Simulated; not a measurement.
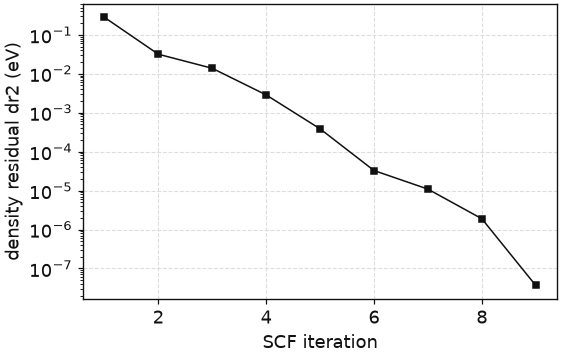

The plot shows the SCF iterations of a calculation: density residual dr2. The starting density is a sum of atomic densities corrected by a trained network.

Al3Ga (4 atoms in the cell), run with an electronic-structure code.

```
crystal:
  lattice:
    - [-5.12540202, 5.12540202, 5.12540202]
    - [5.12540202, -5.12540202, 5.12540202]
    - [5.12540202, 5.12540202, -5.12540202]
  atoms:
    - { symbol: Al, position: [0.0, 0.5, 0.5] }
    - { symbol: Al, position: [0.5, 0.0, 0.5] }
    - { symbol: Al, position: [0.5, 0.5, 0.0] }
    - { symbol: Ga, position: [0.0, 0.0, 0.0] }
basis:
  ecutwfc: 420
kpoints:
  mp_grid: { grid: [12, 12, 12] }
hamiltonian:
  xc: pbe
scf:
  occupations: { method: gaussian, width: 0.1 }
  max_iter: 100
output:
  forces: true
  eigenvalues: true
  stress: true
```

Launched with:
```bash
dft run input.yaml --threads 1 --pin off --max-ram 2560MiB --backend cpu --events-out ev --progress --plain --runs-dir out
```

Question: Was self-consistency reached?

Answer: Converged, in 9 iterations. The residual falls at every step. From the first spectrum the program read the system as a metal and chose the LDOS preconditioner.

Question: What is the residual at the start and at the end?

Answer: It starts near 0.3 and ends near 4 × 10⁻⁸ eV.

Question: Is anything amiss with this input?

Answer: The input holds a fault (a lattice typed in bohr). The SCF closed all the same, which doesn't make the results meaningful for the real system.

The run behind this (4 atoms in its input) took 26 s of wall time on one thread of Intel Xeon 6975P-C (Granite Rapids), with a peak memory of 1 GiB. The host was shared with other jobs. The program was a development build.
